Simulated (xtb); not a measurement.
**Molecular dynamics, with input and output: ZrHCl₃O**

ZrHCl₃O, SMILES [OH][Zr]([Cl])([Cl])[Cl], computed with GFN2-xTB (xtb 6.7.1).

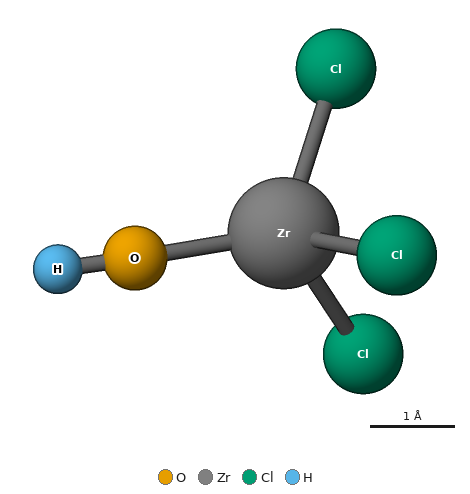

Figure 1. The input geometry (ball-and-stick view, seen at a tilt). Sticks mark near contacts.

## Summary

```csv
quantity,value
outcome,finished
trajectory,"10 frames kept, 270 fs"
electrons treated,32
potential energy (first step),−20.080870 hartree
dispersion energy (first step),−0.004856 hartree
basis functions (first step),45
hardware,"1 thread of Arm Neoverse V2, 24 GiB of memory available, shared host"
wall time,0.68 s
peak memory,0.076 GiB
```

Settings chosen away from the usual ones: method = gfn2-xtb; task = md; x = {"md_temperature": 350, "md_time": 0.3, "time_step": 2, "md_dump": 30, "hydrogen_mass": 4, "shake": 0, "nvt": "false", "md_scc_accuracy": 1, "accuracy": 3}; geo = {"prev": 1, "rattle": 0.03}; partner = rattled. So short a trajectory is not equilibrated.

## The input (coord)
```
$coord angs
    -0.5257050     0.3532030     1.4275990  O
     0.1174420    -0.0301910    -0.2618250  Zr
     1.9210620    -1.4180060    -0.2661430  Cl
    -1.3273690    -1.1751190    -1.6274270  Cl
     0.8018390     1.6297070    -1.5608000  Cl
    -0.9043620     0.5948220     2.2570750  H
$end
```

## File xtb.inp
```
$md
   temp=350
   time=0.3
   step=2
   dump=30
   hmass=4
   shake=0
   nvt=false
   sccacc=1
$end
```

Launched with:
```bash
xtb --acc 3 -I xtb.inp -u 0 --md --gfn 2 -- coord > xtb.out
```

## Output
```
* xtb version 6.7.1
   ID    Z sym.   atoms
    1    8 O      1
    2   40 Zr     2
    3   17 Cl     3-5
    4    1 H      6

           -------------------------------------------------
          |                Calculation Setup                |
           -------------------------------------------------

          program call               : xtb --acc 3 -I xtb.inp -u 0 --md --gfn 2 -- coord
          coordinate file            : coord
          omp threads                :                     1

           -------------------------------------------------
          |                 G F N 2 - x T B                 |
           -------------------------------------------------

      * Hamiltonian:
        H0-scaling (s, p, d)           1.850000    2.230000    2.230000
        zeta-weighting                 0.500000
      * Dispersion:
        s8                             2.700000
        a1                             0.520000
        a2                             5.000000
        s9                             5.000000
      * Repulsion:
        kExp                           1.500000    1.000000
        rExp                           1.000000
      * Coulomb:
        alpha                          2.000000
        third order                    shell-resolved
        anisotropic                    true
        a3                             3.000000
        a5                             4.000000
        cn-shift                       1.200000
        cn-exp                         4.000000
        max-rad                        5.000000

          ...................................................
          :                      SETUP                      :
          :.................................................:
          :  # basis functions                  45          :
          :  # atomic orbitals                  41          :
          :  # shells                           15          :
          :  # electrons                        32          :
          :  max. iterations                   250          :
          :  Hamiltonian                  GFN2-xTB          :
          :  restarted?                      false          :
          :  GBSA solvation                  false          :
          :  PC potential                    false          :
          :  electronic temp.          300.0000000     K    :
          :  accuracy                    3.0000000          :
          :  -> integral cutoff          0.2022879E+02      :
          :  -> integral neglect         0.3000000E-07      :
          :  -> SCF convergence          0.3000000E-05 Eh   :
          :  -> wf. convergence          0.3000000E-03 e    :
          :  Broyden damping             0.4000000          :
          :  net charge                          0          :
          :  unpaired electrons                  0          :
          ...................................................

 iter      E             dE          RMSdq      gap      omega  full diag
   1    -20.0612946 -0.200613E+02  0.674E+00    2.55       0.0  T
   2    -20.1399267 -0.786321E-01  0.493E+00    3.62       1.0  T
   3    -20.1455364 -0.560968E-02  0.318E+00    3.41       1.0  T
   4    -20.1464377 -0.901310E-03  0.532E-01    3.39       1.0  T
   5    -20.1466991 -0.261389E-03  0.265E-01    3.38       1.0  T
   6    -20.1467288 -0.297652E-04  0.310E-01    3.39       1.0  T
   7    -20.1467917 -0.628940E-04  0.151E-01    3.39       1.0  T
   8    -20.1468026 -0.108497E-04  0.345E-02    3.38       1.2  T
   9    -20.1468027 -0.134057E-06  0.424E-02    3.39       1.0  T
  10    -20.1468039 -0.121009E-05  0.369E-03    3.39      11.1  T
  11    -20.1468039 -0.405993E-08  0.290E-03    3.38      14.1  T
  12    -20.1468039 -0.147095E-07  0.103E-03    3.38      39.6  T

   *** convergence criteria satisfied after 12 iterations ***

         #    Occupation            Energy/Eh            Energy/eV
      -------------------------------------------------------------
         1        2.0000           -1.1088505             -30.1734
       ...           ...                  ...                  ...
        10        2.0000           -0.4627139             -12.5911
        11        2.0000           -0.4598659             -12.5136
        12        2.0000           -0.4522665             -12.3068
        13        2.0000           -0.4511513             -12.2765
        14        2.0000           -0.4492056             -12.2235
        15        2.0000           -0.4452181             -12.1150
        16        2.0000           -0.4440922             -12.0844 (HOMO)
        17                         -0.3196974              -8.6994 (LUMO)
        18                         -0.3173354              -8.6351
        19                         -0.2879107              -7.8344
        20                         -0.2818806              -7.6704
        21                         -0.2798738              -7.6158
       ...                                ...                  ...
        41                          0.7735648              21.0498
      -------------------------------------------------------------
                  HL-Gap            0.1243948 Eh            3.3850 eV
             Fermi-level           -0.3818948 Eh          -10.3919 eV

 SCC (total)                   0 d,  0 h,  0 min,  0.006 sec
 SCC setup                      ...        0 min,  0.000 sec (  0.875%)
 Dispersion                     ...        0 min,  0.000 sec (  0.279%)
 classical contributions        ...        0 min,  0.000 sec (  0.063%)
 integral evaluation            ...        0 min,  0.001 sec ( 14.471%)
 iterations                     ...        0 min,  0.004 sec ( 61.026%)
 molecular gradient             ...        0 min,  0.001 sec ( 22.332%)
 printout                       ...        0 min,  0.000 sec (  0.802%)

         :::::::::::::::::::::::::::::::::::::::::::::::::::::
         ::                     SUMMARY                     ::
         :::::::::::::::::::::::::::::::::::::::::::::::::::::
         :: total energy             -20.080870047681 Eh    ::
         :: gradient norm              0.040136114764 Eh/a0 ::
         :: HOMO-LUMO gap              3.384956152047 eV    ::
         ::.................................................::
         :: SCC energy               -20.146795803221 Eh    ::
         :: -> isotropic ES            0.081839309237 Eh    ::
         :: -> anisotropic ES         -0.001134910262 Eh    ::
         :: -> anisotropic XC         -0.002759408062 Eh    ::
         :: -> dispersion             -0.004856240582 Eh    ::
         :: repulsion energy           0.065925755539 Eh    ::
         :: add. restraining           0.000000000000 Eh    ::
         :: total charge              -0.000000000000 e     ::
         :::::::::::::::::::::::::::::::::::::::::::::::::::::

           -------------------------------------------------
          |                Property Printout                |
           -------------------------------------------------

    * Orbital Energies and Occupations

         #    Occupation            Energy/Eh            Energy/eV
      -------------------------------------------------------------
         1        2.0000           -1.1088505             -30.1734
       ...           ...                  ...                  ...
         4        2.0000           -0.7548152             -20.5396
         5        2.0000           -0.6057237             -16.4826
         6        2.0000           -0.5147833             -14.0080
         7        2.0000           -0.4903965             -13.3444
         8        2.0000           -0.4902333             -13.3399
         9        2.0000           -0.4682247             -12.7410
        10        2.0000           -0.4627139             -12.5911
        11        2.0000           -0.4598659             -12.5136
        12        2.0000           -0.4522665             -12.3068
        13        2.0000           -0.4511513             -12.2765
        14        2.0000           -0.4492056             -12.2235
        15        2.0000           -0.4452181             -12.1150
        16        2.0000           -0.4440922             -12.0844 (HOMO)
        17                         -0.3196974              -8.6994 (LUMO)
        18                         -0.3173354              -8.6351
        19                         -0.2879107              -7.8344
        20                         -0.2818806              -7.6704
        21                         -0.2798738              -7.6158
        22                         -0.0142586              -0.3880
        23                          0.0203115               0.5527
        24                          0.0203406               0.5535
        25                          0.0212428               0.5780
        26                          0.0219107               0.5962
        27                          0.0260675               0.7093
       ...                                ...                  ...
        41                          0.7735648              21.0498
      -------------------------------------------------------------
                  HL-Gap            0.1243948 Eh            3.3850 eV
             Fermi-level           -0.3818948 Eh          -10.3919 eV

     #   Z          covCN         q      C6AA      α(0)
     1   8          1.509    -0.621    25.804     6.851
     2  40          2.914     1.217    99.013    23.943
     3  17          0.735    -0.309   108.802    15.955
     4  17          0.735    -0.319   109.113    15.978
     5  17          0.736    -0.306   108.691    15.947
     6   1          0.814     0.338     0.615     1.231

 Mol. C6AA /au·bohr⁶  :       2132.322168
 Mol. C8AA /au·bohr⁸  :     120041.119431
 Mol. α(0) /au        :         79.904428

Wiberg/Mayer (AO) data.
largest (>0.10) Wiberg bond orders for each atom

 ---------------------------------------------------------------------------
     #   Z sym  total        # sym  WBO       # sym  WBO       # sym  WBO
 ---------------------------------------------------------------------------
     1   8      2.049 --     2      1.078     6      0.836
     2  40      4.312 --     1      1.078     5      1.077     3      1.064
                             4      1.050
     3  17      1.204 --     2      1.064
     4  17      1.188 --     2      1.050
     5  17      1.216 --     2      1.077
     6   1      0.886 --     1      0.836
 ---------------------------------------------------------------------------

Topologies differ in total number of bonds
Writing topology from bond orders to xtbtopo.mol

molecular dipole:
                 x           y           z       tot (Debye)
 q only:       -0.478       0.490       1.203
   full:       -0.670       0.681       1.633       4.809
molecular quadrupole (traceless):
                xx          xy          yy          xz          yz          zz
 q only:       -1.167      -0.670      -1.453      -2.189       1.086       2.621
  q+dip:       -2.064      -0.867      -2.321      -3.427       1.779       4.385
   full:       -2.039      -0.904      -2.258      -3.413       1.790       4.297

           -------------------------------------------------
          | TOTAL ENERGY              -20.080870047681 Eh   |
          | GRADIENT NORM               0.040136114764 Eh/α |
          | HOMO-LUMO GAP               3.384956152047 eV   |
           -------------------------------------------------
           -------------------------------------------------
          |               Molecular Dynamics                |
           -------------------------------------------------
 trajectories on xtb.trj or xtb.trj.<n>

 MD time /ps        :    0.30
 dt /fs             :    2.00
 SCC accuracy       :    1.00
 temperature /K     :  350.00
 max steps          :   150
 block length (av.) :  2500
 dumpstep(trj) /fs  :   30.00    15
 dumpstep(coords)/fs: 1000.00   500
 H atoms mass (amu) :     4
 # deg. of freedom  :    18
 SHAKE off
         time (ps)    <Epot>      Ekin   <T>   T     Etot       error
      0    0.00      0.00000   0.0299    0.    0.   -20.05094    0.0000
 average properties
 Epot               :  -19.935296784946775
 Epot (accurate SCC):  -20.068044892719008
 Ekin               :   1.5350174891597004E-002
 Etot               :  -19.919946610055181
 T                  :   538.57849176939851
 normal exit of md()

------------------------------------------------------------------------
------------------------------------------------------------------------
 total:
 *  cpu-time:     0 d,  0 h,  0 min,  0.669 sec
 * ratio c/w:     1.000 speedup
 SCF:
 *  cpu-time:     0 d,  0 h,  0 min,  0.006 sec
 * ratio c/w:     0.999 speedup
 MD:
 *  cpu-time:     0 d,  0 h,  0 min,  0.657 sec
 * ratio c/w:     1.000 speedup
```

## Standard error
```
normal termination of xtb
```

## Trajectory as extended XYZ (Å, eV, eV/Å), 10 frames, from step=0 to step=9
```
6
Properties=species:S:1:pos:R:3 step=0 time_fs=0.0 energy=-546.42831
O    -0.5257    0.3532    1.4276
Zr    0.1174   -0.0302   -0.2618
Cl    1.9211   -1.4180   -0.2661
Cl   -1.3274   -1.1751   -1.6274
Cl    0.8018    1.6297   -1.5608
H    -0.9044    0.5948    2.2571
6
Properties=species:S:1:pos:R:3 step=1 time_fs=30.0 energy=-546.11473
O    -0.6140    0.2733    1.5180
Zr    0.0457   -0.0918   -0.1924
Cl    1.9006   -1.2902   -0.2564
Cl   -1.2300   -1.0647   -1.7197
Cl    0.8405    1.5645   -1.6688
H     0.0169    0.7439    2.0434
6
Properties=species:S:1:pos:R:3 step=2 time_fs=60.0 energy=-545.96789
O    -0.4217    0.3514    1.5411
Zr   -0.0271   -0.0699   -0.1729
Cl    1.9886   -1.2607   -0.2159
Cl   -1.2319   -1.0481   -1.8735
Cl    0.8054    1.4427   -1.6210
H     0.4577    0.6025    2.0873
6
Properties=species:S:1:pos:R:3 step=3 time_fs=90.0 energy=-546.15096
O    -0.0006    0.5022    1.5654
Zr   -0.0587   -0.1103   -0.2268
Cl    1.9448   -1.2032   -0.1258
Cl   -1.2575   -1.0690   -1.9479
Cl    0.7896    1.4586   -1.5573
H     0.2464    0.4531    2.5161
6
Properties=species:S:1:pos:R:3 step=4 time_fs=120.0 energy=-545.74605
O     0.2281    0.5056    1.4131
Zr   -0.0701   -0.1564   -0.2364
Cl    1.8827   -1.2149   -0.0528
Cl   -1.2628   -1.1006   -1.9081
Cl    0.8087    1.6191   -1.5488
H     0.0219    0.4539    2.2695
6
Properties=species:S:1:pos:R:3 step=5 time_fs=150.0 energy=-546.22885
O     0.0099    0.5594    1.4483
Zr   -0.0259   -0.0993   -0.3085
Cl    1.9278   -1.3746   -0.0611
Cl   -1.2817   -1.1711   -1.8432
Cl    0.7498    1.6525   -1.4506
H     0.1759    0.6790    2.4003
6
Properties=species:S:1:pos:R:3 step=6 time_fs=180.0 energy=-546.11968
O    -0.4278    0.4795    1.3895
Zr    0.0857   -0.0661   -0.2854
Cl    1.8541   -1.4794   -0.1361
Cl   -1.3027   -1.2477   -1.7634
Cl    0.7291    1.7580   -1.4318
H     0.4047    0.9157    1.9007
6
Properties=species:S:1:pos:R:3 step=7 time_fs=210.0 energy=-546.11368
O    -0.6204    0.4229    1.2965
Zr    0.1350   -0.0898   -0.2909
Cl    1.7941   -1.5631   -0.2120
Cl   -1.2447   -1.2363   -1.5864
Cl    0.7479    1.8926   -1.4460
H    -0.0984    1.1303    1.6262
6
Properties=species:S:1:pos:R:3 step=8 time_fs=240.0 energy=-546.25573
O    -0.6174    0.5363    1.2686
Zr    0.1829   -0.0327   -0.3329
Cl    1.8469   -1.6819   -0.2686
Cl   -1.2928   -1.2741   -1.5118
Cl    0.7293    1.8433   -1.3629
H    -1.0804    1.1987    1.8008
6
Properties=species:S:1:pos:R:3 step=9 time_fs=270.0 energy=-545.99788
O    -0.5845    0.7063    1.1836
Zr    0.2275   -0.0529   -0.2760
Cl    1.8322   -1.6502   -0.3258
Cl   -1.3799   -1.2826   -1.4866
Cl    0.7628    1.8745   -1.3875
H    -1.6225    0.4997    1.3438
```

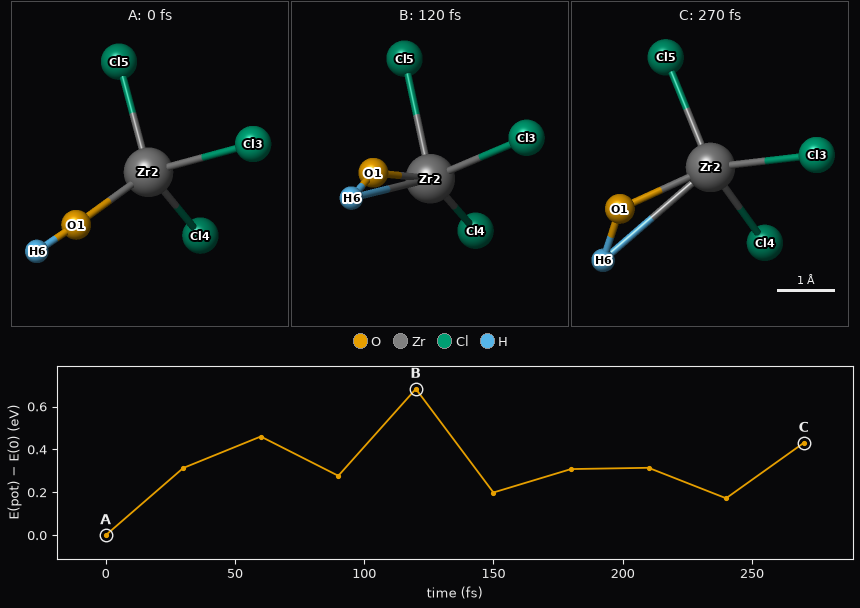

Figure 2. Frames of the molecular dynamics (ball-and-stick, seen at a tilt) above the curves, on which the letters mark them. The trajectory kept here has 10 frames over 270 fs. The potential energy ends 0.430 eV above its first value. After an unweighted best fit of the last frame on the first, the root-mean-square displacement is 0.44 Å.
